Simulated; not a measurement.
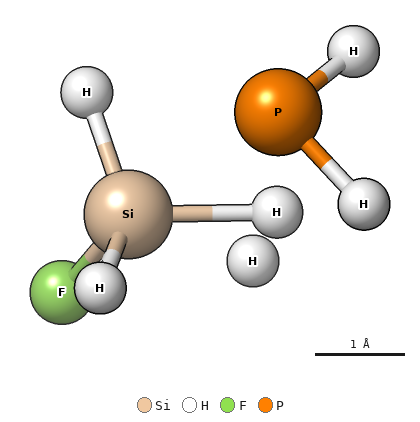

Figure 1. The structure as given in the input (ball-and-stick view, seen at a tilt). Bond lengths as drawn: F–Si 1.66 Å, H–P 1.44 Å and H–Si 1.49 to 1.68 Å.

**Molecular dynamics of SiPH6F (part 1 of 4)**

- system: SiPH6F
- method: RKS PBE/def2-SVP

It belongs to a series of runs on one base structure; here: dynamics from the highest image of the converged band.

The input
```yaml
crystal:
  periodic: [false, false, false]
  atoms:
    - { symbol: Si, position_ang: [-0.212219, 0.045551, -0.074169] }
    - { symbol: H, position_ang: [0.065077, -0.533431, 1.553035] }
    - { symbol: F, position_ang: [1.448357, -0.02078, -0.085502] }
    - { symbol: H, position_ang: [-0.431198, 1.51869, -0.177417] }
    - { symbol: H, position_ang: [-0.538575, -1.021911, -1.065554] }
    - { symbol: P, position_ang: [-2.662021, -0.07367, 0.564347] }
    - { symbol: H, position_ang: [-2.778498, -1.387662, 1.149129] }
    - { symbol: H, position_ang: [-2.69573, 0.595351, 1.842378] }
    - { symbol: H, position_ang: [-0.896995, -0.434242, 1.383753] }
basis:
  gaussian: { orbitals: def2-SVP }
hamiltonian:
  xc: pbe
md:
  timestep: 0.5
  n_steps: 200
  ensemble: nve
  temperature: 100.0
  initial_velocities: maxwell_boltzmann
  seed: 10565
```

Launched with:
```bash
dft run input.yaml --threads 2 --pin off --max-ram 3072MiB --backend cpu --events-out ev --progress --plain --runs-dir out
```

Log
```
Engine: dft, aarch64-unknown-linux-gnu
Functional definition: PBE
  parameter kappa = 0.804
  parameter beta = 0.06672455060314922
  exchange = pbe_x(kappa = kappa, mu = beta*pi^2/3)
  correlation = pbe_c(beta = beta)
899 factors; their error is unknown
mean field evaluation 1: about -19958.6219 eV, gradient 3.2e1 eV
mean field evaluation 2: about -19952.1473 eV, gradient 7.3e1 eV
mean field evaluation 4: about -19960.5576 eV, gradient 3.0e0 eV
mean field evaluation 8: about -19960.5370 eV, gradient 1.1e-1 eV
mean field evaluation 16: about -19960.5370 eV, gradient 8.7e-6 eV
mean field -19960.53698771 eV, -733.5362045603 hartree, gradient 8.7e-6 eV, S^2 0.000000; 0 other end points of the search recorded, 0 dependent functions left out
the calculation of the forces begins
reference -19960.53701815 eV, -733.5362056789 hartree; 22, 22 occupied and 58, 58 virtual orbitals, 899 factors
md step     0: t =     0.00 fs  T =   100.0 K  F+E_penalty+E_count = -19960.53698771 eV  E_kin = 0.090482 eV  conserved = -19960.44650571 eV  (25 SCF iters)
these checks for a lower state are left out or cut short: starts, cluster_reference, orbital_swaps, neighbouring_geometries, increment
899 factors; their error is unknown
mean field -19960.53609523 eV, -733.5361717624 hartree, gradient 1.8e-5 eV, S^2 0.000000; 0 other end points of the search recorded, 0 dependent functions left out
the calculation of the forces begins
reference -19960.53612569 eV, -733.5361728819 hartree; 22, 22 occupied and 58, 58 virtual orbitals, 899 factors
md step     1: t =     0.50 fs  T =    99.0 K  F+E_penalty+E_count = -19960.53609523 eV  E_kin = 0.089596 eV  conserved = -19960.44649878 eV  (28 SCF iters)
[... from here on the SCF iterations and repeated set-up lines of each step are left out, up to the last step ...]
md step     2: t =     1.00 fs  T =    96.3 K  F+E_penalty+E_count = -19960.53365353 eV  E_kin = 0.087171 eV  conserved = -19960.44648248 eV  (28 SCF iters)
md step     3: t =     1.50 fs  T =    92.2 K  F+E_penalty+E_count = -19960.52991552 eV  E_kin = 0.083456 eV  conserved = -19960.44645923 eV  (28 SCF iters)
md step     4: t =     2.00 fs  T =    87.1 K  F+E_penalty+E_count = -19960.52524630 eV  E_kin = 0.078814 eV  conserved = -19960.44643272 eV  (28 SCF iters)
md step     5: t =     2.50 fs  T =    81.4 K  F+E_penalty+E_count = -19960.52007220 eV  E_kin = 0.073667 eV  conserved = -19960.44640500 eV  (28 SCF iters)
md step     6: t =     3.00 fs  T =    75.7 K  F+E_penalty+E_count = -19960.51483265 eV  E_kin = 0.068453 eV  conserved = -19960.44637970 eV  (29 SCF iters)
md step     7: t =     3.50 fs  T =    70.3 K  F+E_penalty+E_count = -19960.50992942 eV  E_kin = 0.063570 eV  conserved = -19960.44635904 eV  (28 SCF iters)
md step     8: t =     4.00 fs  T =    65.6 K  F+E_penalty+E_count = -19960.50568905 eV  E_kin = 0.059344 eV  conserved = -19960.44634500 eV  (22 SCF iters)
md step     9: t =     4.50 fs  T =    61.9 K  F+E_penalty+E_count = -19960.50233599 eV  E_kin = 0.055998 eV  conserved = -19960.44633808 eV  (21 SCF iters)
md step    10: t =     5.00 fs  T =    59.3 K  F+E_penalty+E_count = -19960.49998228 eV  E_kin = 0.053644 eV  conserved = -19960.44633803 eV  (22 SCF iters)
md step    11: t =     5.50 fs  T =    57.8 K  F+E_penalty+E_count = -19960.49863156 eV  E_kin = 0.052288 eV  conserved = -19960.44634392 eV  (22 SCF iters)
md step    12: t =     6.00 fs  T =    57.3 K  F+E_penalty+E_count = -19960.49819517 eV  E_kin = 0.051842 eV  conserved = -19960.44635300 eV  (22 SCF iters)
md step    13: t =     6.50 fs  T =    57.6 K  F+E_penalty+E_count = -19960.49852374 eV  E_kin = 0.052159 eV  conserved = -19960.44636444 eV  (23 SCF iters)
md step    14: t =     7.00 fs  T =    58.6 K  F+E_penalty+E_count = -19960.49943827 eV  E_kin = 0.053063 eV  conserved = -19960.44637552 eV  (28 SCF iters)
md step    15: t =     7.50 fs  T =    60.1 K  F+E_penalty+E_count = -19960.50076932 eV  E_kin = 0.054386 eV  conserved = -19960.44638359 eV  (28 SCF iters)
md step    16: t =     8.00 fs  T =    61.9 K  F+E_penalty+E_count = -19960.50239309 eV  E_kin = 0.056006 eV  conserved = -19960.44638704 eV  (28 SCF iters)
md step    17: t =     8.50 fs  T =    64.0 K  F+E_penalty+E_count = -19960.50425941 eV  E_kin = 0.057875 eV  conserved = -19960.44638470 eV  (28 SCF iters)
md step    18: t =     9.00 fs  T =    66.3 K  F+E_penalty+E_count = -19960.50641027 eV  E_kin = 0.060034 eV  conserved = -19960.44637623 eV  (30 SCF iters)
md step    19: t =     9.50 fs  T =    69.2 K  F+E_penalty+E_count = -19960.50898568 eV  E_kin = 0.062623 eV  conserved = -19960.44636231 eV  (26 SCF iters)
md step    20: t =    10.00 fs  T =    72.8 K  F+E_penalty+E_count = -19960.51221599 eV  E_kin = 0.065872 eV  conserved = -19960.44634360 eV  (29 SCF iters)
md step    21: t =    10.50 fs  T =    77.5 K  F+E_penalty+E_count = -19960.51640599 eV  E_kin = 0.070084 eV  conserved = -19960.44632152 eV  (29 SCF iters)
md step    22: t =    11.00 fs  T =    83.6 K  F+E_penalty+E_count = -19960.52191256 eV  E_kin = 0.075615 eV  conserved = -19960.44629755 eV  (29 SCF iters)
md step    23: t =    11.50 fs  T =    91.6 K  F+E_penalty+E_count = -19960.52912310 eV  E_kin = 0.082850 eV  conserved = -19960.44627267 eV  (29 SCF iters)
md step    24: t =    12.00 fs  T =   101.9 K  F+E_penalty+E_count = -19960.53844041 eV  E_kin = 0.092193 eV  conserved = -19960.44624694 eV  (30 SCF iters)
md step    25: t =    12.50 fs  T =   115.0 K  F+E_penalty+E_count = -19960.55027913 eV  E_kin = 0.104059 eV  conserved = -19960.44622058 eV  (28 SCF iters)
md step    26: t =    13.00 fs  T =   131.4 K  F+E_penalty+E_count = -19960.56506993 eV  E_kin = 0.118877 eV  conserved = -19960.44619259 eV  (28 SCF iters)
md step    27: t =    13.50 fs  T =   151.5 K  F+E_penalty+E_count = -19960.58327364 eV  E_kin = 0.137111 eV  conserved = -19960.44616229 eV  (27 SCF iters)
md step    28: t =    14.00 fs  T =   176.0 K  F+E_penalty+E_count = -19960.60539423 eV  E_kin = 0.159265 eV  conserved = -19960.44612973 eV  (27 SCF iters)
md step    29: t =    14.50 fs  T =   205.4 K  F+E_penalty+E_count = -19960.63198227 eV  E_kin = 0.185886 eV  conserved = -19960.44609653 eV  (28 SCF iters)
md step    30: t =    15.00 fs  T =   240.4 K  F+E_penalty+E_count = -19960.66361631 eV  E_kin = 0.217549 eV  conserved = -19960.44606689 eV  (28 SCF iters)
md step    31: t =    15.50 fs  T =   281.6 K  F+E_penalty+E_count = -19960.70084745 eV  E_kin = 0.254799 eV  conserved = -19960.44604889 eV  (28 SCF iters)
md step    32: t =    16.00 fs  T =   329.4 K  F+E_penalty+E_count = -19960.74408962 eV  E_kin = 0.298034 eV  conserved = -19960.44605572 eV  (28 SCF iters)
md step    33: t =    16.50 fs  T =   383.9 K  F+E_penalty+E_count = -19960.79343650 eV  E_kin = 0.347330 eV  conserved = -19960.44610698 eV  (27 SCF iters)
md step    34: t =    17.00 fs  T =   444.5 K  F+E_penalty+E_count = -19960.84838781 eV  E_kin = 0.402158 eV  conserved = -19960.44623011 eV  (27 SCF iters)
md step    35: t =    17.50 fs  T =   509.5 K  F+E_penalty+E_count = -19960.90747479 eV  E_kin = 0.461016 eV  conserved = -19960.44645888 eV  (27 SCF iters)
md step    36: t =    18.00 fs  T =   575.8 K  F+E_penalty+E_count = -19960.96780981 eV  E_kin = 0.520984 eV  conserved = -19960.44682575 eV  (27 SCF iters)
md step    37: t =    18.50 fs  T =   638.0 K  F+E_penalty+E_count = -19961.02466632 eV  E_kin = 0.577316 eV  conserved = -19960.44735064 eV  (27 SCF iters)
md step    38: t =    19.00 fs  T =   688.9 K  F+E_penalty+E_count = -19961.07130403 eV  E_kin = 0.623293 eV  conserved = -19960.44801081 eV  (26 SCF iters)
md step    39: t =    19.50 fs  T =   719.2 K  F+E_penalty+E_count = -19961.09946086 eV  E_kin = 0.650763 eV  conserved = -19960.44869738 eV  (27 SCF iters)
md step    40: t =    20.00 fs  T =   720.5 K  F+E_penalty+E_count = -19961.10110750 eV  E_kin = 0.651925 eV  conserved = -19960.44918294 eV  (27 SCF iters)
md step    41: t =    20.50 fs  T =   688.2 K  F+E_penalty+E_count = -19961.07186783 eV  E_kin = 0.622721 eV  conserved = -19960.44914647 eV  (27 SCF iters)
md step    42: t =    21.00 fs  T =   626.9 K  F+E_penalty+E_count = -19961.01557733 eV  E_kin = 0.567252 eV  conserved = -19960.44832484 eV  (27 SCF iters)
md step    43: t =    21.50 fs  T =   553.5 K  F+E_penalty+E_count = -19960.94763211 eV  E_kin = 0.500839 eV  conserved = -19960.44679339 eV  (27 SCF iters)
md step    44: t =    22.00 fs  T =   495.2 K  F+E_penalty+E_count = -19960.89320443 eV  E_kin = 0.448056 eV  conserved = -19960.44514847 eV  (27 SCF iters)
md step    45: t =    22.50 fs  T =   479.4 K  F+E_penalty+E_count = -19960.87806421 eV  E_kin = 0.433796 eV  conserved = -19960.44426822 eV  (27 SCF iters)
md step    46: t =    23.00 fs  T =   520.6 K  F+E_penalty+E_count = -19960.91575577 eV  E_kin = 0.471082 eV  conserved = -19960.44467415 eV  (26 SCF iters)
md step    47: t =    23.50 fs  T =   612.3 K  F+E_penalty+E_count = -19961.00014895 eV  E_kin = 0.554060 eV  conserved = -19960.44608910 eV  (26 SCF iters)
md step    48: t =    24.00 fs  T =   731.3 K  F+E_penalty+E_count = -19961.10939084 eV  E_kin = 0.661683 eV  conserved = -19960.44770738 eV  (26 SCF iters)
md step    49: t =    24.50 fs  T =   849.7 K  F+E_penalty+E_count = -19961.21761923 eV  E_kin = 0.768782 eV  conserved = -19960.44883685 eV  (26 SCF iters)
md step    50: t =    25.00 fs  T =   946.3 K  F+E_penalty+E_count = -19961.30547705 eV  E_kin = 0.856226 eV  conserved = -19960.44925149 eV  (26 SCF iters)
md step    51: t =    25.50 fs  T =  1011.2 K  F+E_penalty+E_count = -19961.36409320 eV  E_kin = 0.914991 eV  conserved = -19960.44910199 eV  (26 SCF iters)
md step    52: t =    26.00 fs  T =  1044.2 K  F+E_penalty+E_count = -19961.39343126 eV  E_kin = 0.944779 eV  conserved = -19960.44865184 eV  (26 SCF iters)
md step    53: t =    26.50 fs  T =  1050.5 K  F+E_penalty+E_count = -19961.39859698 eV  E_kin = 0.950485 eV  conserved = -19960.44811232 eV  (26 SCF iters)
md step    54: t =    27.00 fs  T =  1037.8 K  F+E_penalty+E_count = -19961.38664987 eV  E_kin = 0.939050 eV  conserved = -19960.44759963 eV  (27 SCF iters)
md step    55: t =    27.50 fs  T =  1014.1 K  F+E_penalty+E_count = -19961.36470765 eV  E_kin = 0.917549 eV  conserved = -19960.44715901 eV  (27 SCF iters)
md step    56: t =    28.00 fs  T =   986.2 K  F+E_penalty+E_count = -19961.33912697 eV  E_kin = 0.892331 eV  conserved = -19960.44679568 eV  (27 SCF iters)
md step    57: t =    28.50 fs  T =   960.2 K  F+E_penalty+E_count = -19961.31529818 eV  E_kin = 0.868798 eV  conserved = -19960.44650054 eV  (28 SCF iters)
md step    58: t =    29.00 fs  T =   941.0 K  F+E_penalty+E_count = -19961.29768974 eV  E_kin = 0.851427 eV  conserved = -19960.44626279 eV  (26 SCF iters)
md step    59: t =    29.50 fs  T =   932.7 K  F+E_penalty+E_count = -19961.28995557 eV  E_kin = 0.843881 eV  conserved = -19960.44607469 eV  (28 SCF iters)
md step    60: t =    30.00 fs  T =   938.4 K  F+E_penalty+E_count = -19961.29501761 eV  E_kin = 0.849085 eV  conserved = -19960.44593298 eV  (27 SCF iters)
md step    61: t =    30.50 fs  T =   960.7 K  F+E_penalty+E_count = -19961.31508305 eV  E_kin = 0.869241 eV  conserved = -19960.44584183 eV  (27 SCF iters)
md step    62: t =    31.00 fs  T =  1001.0 K  F+E_penalty+E_count = -19961.35156505 eV  E_kin = 0.905752 eV  conserved = -19960.44581342 eV  (27 SCF iters)
md step    63: t =    31.50 fs  T =  1059.9 K  F+E_penalty+E_count = -19961.40489075 eV  E_kin = 0.959022 eV  conserved = -19960.44586914 eV  (27 SCF iters)
md step    64: t =    32.00 fs  T =  1136.3 K  F+E_penalty+E_count = -19961.47418593 eV  E_kin = 1.028147 eV  conserved = -19960.44603866 eV  (27 SCF iters)
md step    65: t =    32.50 fs  T =  1227.3 K  F+E_penalty+E_count = -19961.55685365 eV  E_kin = 1.110497 eV  conserved = -19960.44635634 eV  (27 SCF iters)
md step    66: t =    33.00 fs  T =  1327.6 K  F+E_penalty+E_count = -19961.64811043 eV  E_kin = 1.201258 eV  conserved = -19960.44685194 eV  (27 SCF iters)
md step    67: t =    33.50 fs  T =  1429.1 K  F+E_penalty+E_count = -19961.74062862 eV  E_kin = 1.293095 eV  conserved = -19960.44753338 eV  (26 SCF iters)
md step    68: t =    34.00 fs  T =  1521.0 K  F+E_penalty+E_count = -19961.82455622 eV  E_kin = 1.376200 eV  conserved = -19960.44835669 eV  (27 SCF iters)
md step    69: t =    34.50 fs  T =  1590.6 K  F+E_penalty+E_count = -19961.88836122 eV  E_kin = 1.439175 eV  conserved = -19960.44918651 eV  (27 SCF iters)
md step    70: t =    35.00 fs  T =  1626.1 K  F+E_penalty+E_count = -19961.92105974 eV  E_kin = 1.471293 eV  conserved = -19960.44976701 eV  (27 SCF iters)
md step    71: t =    35.50 fs  T =  1620.6 K  F+E_penalty+E_count = -19961.91614586 eV  E_kin = 1.466390 eV  conserved = -19960.44975560 eV  (27 SCF iters)
md step    72: t =    36.00 fs  T =  1577.9 K  F+E_penalty+E_count = -19961.87655749 eV  E_kin = 1.427673 eV  conserved = -19960.44888419 eV  (27 SCF iters)
md step    73: t =    36.50 fs  T =  1515.1 K  F+E_penalty+E_count = -19961.81812611 eV  E_kin = 1.370873 eV  conserved = -19960.44725294 eV  (27 SCF iters)
md step    74: t =    37.00 fs  T =  1460.9 K  F+E_penalty+E_count = -19961.76737328 eV  E_kin = 1.321855 eV  conserved = -19960.44551867 eV  (27 SCF iters)
md step    75: t =    37.50 fs  T =  1444.3 K  F+E_penalty+E_count = -19961.75140514 eV  E_kin = 1.306789 eV  conserved = -19960.44461657 eV  (27 SCF iters)
md step    76: t =    38.00 fs  T =  1480.0 K  F+E_penalty+E_count = -19961.78423239 eV  E_kin = 1.339171 eV  conserved = -19960.44506116 eV  (27 SCF iters)
md step    77: t =    38.50 fs  T =  1561.5 K  F+E_penalty+E_count = -19961.85938465 eV  E_kin = 1.412889 eV  conserved = -19960.44649598 eV  (27 SCF iters)
md step    78: t =    39.00 fs  T =  1665.4 K  F+E_penalty+E_count = -19961.95493641 eV  E_kin = 1.506897 eV  conserved = -19960.44803960 eV  (25 SCF iters)
md step    79: t =    39.50 fs  T =  1765.3 K  F+E_penalty+E_count = -19962.04626567 eV  E_kin = 1.597265 eV  conserved = -19960.44900099 eV  (26 SCF iters)
md step    80: t =    40.00 fs  T =  1842.7 K  F+E_penalty+E_count = -19962.11654445 eV  E_kin = 1.667313 eV  conserved = -19960.44923101 eV  (27 SCF iters)
md step    81: t =    40.50 fs  T =  1890.6 K  F+E_penalty+E_count = -19962.15964726 eV  E_kin = 1.710683 eV  conserved = -19960.44896417 eV  (27 SCF iters)
md step    82: t =    41.00 fs  T =  1910.6 K  F+E_penalty+E_count = -19962.17727707 eV  E_kin = 1.728772 eV  conserved = -19960.44850512 eV  (27 SCF iters)
md step    83: t =    41.50 fs  T =  1908.2 K  F+E_penalty+E_count = -19962.17465706 eV  E_kin = 1.726606 eV  conserved = -19960.44805134 eV  (27 SCF iters)
md step    84: t =    42.00 fs  T =  1889.7 K  F+E_penalty+E_count = -19962.15752826 eV  E_kin = 1.709858 eV  conserved = -19960.44767045 eV  (27 SCF iters)
md step    85: t =    42.50 fs  T =  1860.7 K  F+E_penalty+E_count = -19962.13096585 eV  E_kin = 1.683612 eV  conserved = -19960.44735385 eV  (27 SCF iters)
md step    86: t =    43.00 fs  T =  1826.1 K  F+E_penalty+E_count = -19962.09935479 eV  E_kin = 1.652283 eV  conserved = -19960.44707207 eV  (27 SCF iters)
md step    87: t =    43.50 fs  T =  1790.3 K  F+E_penalty+E_count = -19962.06672496 eV  E_kin = 1.619919 eV  conserved = -19960.44680590 eV  (27 SCF iters)
md step    88: t =    44.00 fs  T =  1757.7 K  F+E_penalty+E_count = -19962.03697955 eV  E_kin = 1.590427 eV  conserved = -19960.44655268 eV  (27 SCF iters)
md step    89: t =    44.50 fs  T =  1732.5 K  F+E_penalty+E_count = -19962.01389771 eV  E_kin = 1.567576 eV  conserved = -19960.44632208 eV  (27 SCF iters)
md step    90: t =    45.00 fs  T =  1718.4 K  F+E_penalty+E_count = -19962.00095834 eV  E_kin = 1.554829 eV  conserved = -19960.44612973 eV  (27 SCF iters)
md step    91: t =    45.50 fs  T =  1718.7 K  F+E_penalty+E_count = -19962.00107392 eV  E_kin = 1.555080 eV  conserved = -19960.44599384 eV  (27 SCF iters)
md step    92: t =    46.00 fs  T =  1735.6 K  F+E_penalty+E_count = -19962.01629341 eV  E_kin = 1.570361 eV  conserved = -19960.44593291 eV  (27 SCF iters)
md step    93: t =    46.50 fs  T =  1770.0 K  F+E_penalty+E_count = -19962.04749915 eV  E_kin = 1.601532 eV  conserved = -19960.44596718 eV  (27 SCF iters)
md step    94: t =    47.00 fs  T =  1821.3 K  F+E_penalty+E_count = -19962.09409249 eV  E_kin = 1.647974 eV  conserved = -19960.44611868 eV  (27 SCF iters)
md step    95: t =    47.50 fs  T =  1886.8 K  F+E_penalty+E_count = -19962.15366957 eV  E_kin = 1.707259 eV  conserved = -19960.44641022 eV  (27 SCF iters)
md step    96: t =    48.00 fs  T =  1961.6 K  F+E_penalty+E_count = -19962.22171431 eV  E_kin = 1.774855 eV  conserved = -19960.44685920 eV  (27 SCF iters)
md step    97: t =    48.50 fs  T =  2037.9 K  F+E_penalty+E_count = -19962.29140559 eV  E_kin = 1.843941 eV  conserved = -19960.44746495 eV  (25 SCF iters)
md step    98: t =    49.00 fs  T =  2106.0 K  F+E_penalty+E_count = -19962.35374033 eV  E_kin = 1.905555 eV  conserved = -19960.44818555 eV  (27 SCF iters)
md step    99: t =    49.50 fs  T =  2154.5 K  F+E_penalty+E_count = -19962.39831702 eV  E_kin = 1.949412 eV  conserved = -19960.44890482 eV  (27 SCF iters)
md step   100: t =    50.00 fs  T =  2172.6 K  F+E_penalty+E_count = -19962.41523646 eV  E_kin = 1.965832 eV  conserved = -19960.44940495 eV  (27 SCF iters)
md step   101: t =    50.50 fs  T =  2154.0 K  F+E_penalty+E_count = -19962.39840850 eV  E_kin = 1.949009 eV  conserved = -19960.44939936 eV  (27 SCF iters)
md step   102: t =    51.00 fs  T =  2101.0 K  F+E_penalty+E_count = -19962.34971327 eV  E_kin = 1.901056 eV  conserved = -19960.44865740 eV  (27 SCF iters)
md step   103: t =    51.50 fs  T =  2027.8 K  F+E_penalty+E_count = -19962.28200809 eV  E_kin = 1.834759 eV  conserved = -19960.44724911 eV  (27 SCF iters)
md step   104: t =    52.00 fs  T =  1958.3 K  F+E_penalty+E_count = -19962.21757566 eV  E_kin = 1.771866 eV  conserved = -19960.44570990 eV  (27 SCF iters)
md step   105: t =    52.50 fs  T =  1917.6 K  F+E_penalty+E_count = -19962.17995572 eV  E_kin = 1.735112 eV  conserved = -19960.44484368 eV  (27 SCF iters)
md step   106: t =    53.00 fs  T =  1919.9 K  F+E_penalty+E_count = -19962.18230093 eV  E_kin = 1.737153 eV  conserved = -19960.44514759 eV  (27 SCF iters)
md step   107: t =    53.50 fs  T =  1960.6 K  F+E_penalty+E_count = -19962.22033027 eV  E_kin = 1.773949 eV  conserved = -19960.44638157 eV  (26 SCF iters)
```

A run of the PBE/def2-SVP dynamics calculation behind this (9 atoms in its input) took 3.4 min of wall time on 2 threads of Arm Neoverse V1, with a peak memory of 0.16 GiB. The host was shared, and the program was a development build.
